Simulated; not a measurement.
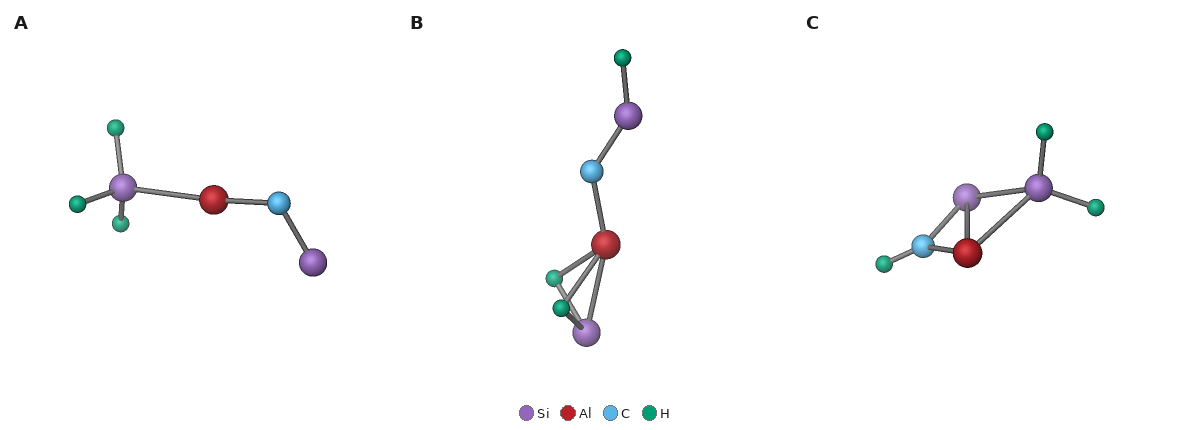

3 stationary structures of one formula. Geometries: PBE0-D4/def2-TZVP. Electronic energies: RHF-CCSD(T) (frozen core)/def2-TZVPP, without zero-point energy. No frequency run is at hand to confirm each as a minimum. Each is one conformer, not always the lowest.

Question: Which is lowest in energy, and by how much?

Answer: C is lowest (Cs); A lies 1.084 eV above it, B lies 2.870 eV above it.

Run times: 3 timed runs behind this (CCSD(T)/def2-TZVPP; inputs of 7 atoms) needed 36 to 43 s of wall time each, on 2 threads of Arm Neoverse V1. The hosts were shared, and the program was a development build.
